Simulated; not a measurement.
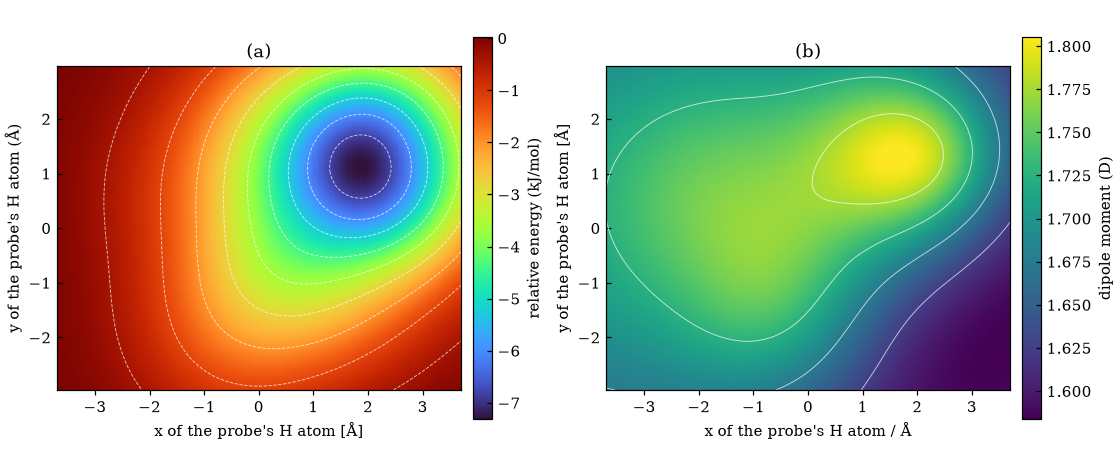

CH₂AlFSe (SMILES F[C]([AlH2])=[Se]) with the probe H2O. 
- The probe is moved over a plane parallel to the molecule's main plane, 3.92 Å above it.
- First axis: x of the probe's H atom. Second axis: y of the probe's H atom.
- Nothing is relaxed (molecule and probe rigid, the probe upright with H nearest the plane).
- Grid: 21 × 17 points.
- Points are written as (first, second).
- Energies: kJ/mol, counted from molecule and probe far apart, each relaxed in its own basis (no counterpoise correction).
- All numbers below come from RKS PBE-D4/def2-SVP.

Panel (a) is the energy; panel (b) is the computed dipole moment, in D.

The picture shows a smooth colour map with a few white contour lines. Between grid points the surface is interpolated.

Q: How does the dipole moment vary over the map, and what is it at the lowest grid point?

A: Leaving out the highest fifth of the energies, it runs from 1.58 D at (3.33 Å, −2.22 Å) to 1.80 D at (1.48 Å, 1.11 Å). At the lowest grid point, (1.85 Å, 1.11 Å), it is 1.80 D.

```
y of the probe's H atom ↓, x of the probe's H atom →  −3.33  −2.59  −1.85  −1.11  −0.37  0.37  1.11  1.85  2.59  3.33
                                                2.59   1.71   1.71   1.72   1.72   1.72  1.73  1.74  1.73  1.70  1.66
                                                1.85   1.72   1.73   1.74   1.74   1.75  1.76  1.78  1.79  1.75  1.69
                                                1.11   1.73   1.74   1.76   1.76   1.77  1.78  1.80  1.80  1.76  1.69
                                                0.37   1.73   1.75   1.76   1.77   1.77  1.77  1.77  1.76  1.72  1.66
                                               −0.37   1.73   1.75   1.76   1.77   1.77  1.75  1.73  1.70  1.66  1.62
                                               −1.11   1.72   1.73   1.75   1.76   1.75  1.72  1.68  1.65  1.62  1.60
                                               −1.85   1.70   1.71   1.73   1.73   1.73  1.69  1.65  1.62  1.60  1.59
                                               −2.59   1.68   1.69   1.70   1.70   1.69  1.66  1.63  1.60  1.59  1.58
```

The table holds every second grid line.

The run behind this (9 atoms in its input) took 38 min of wall time on one thread of Arm Neoverse N1. Launch command: `dft run input.yaml --threads 1 --pin off --max-ram 2560MiB --backend cpu --events-out ev --progress --plain --runs-dir out`. The host was shared, and the program was a development build.
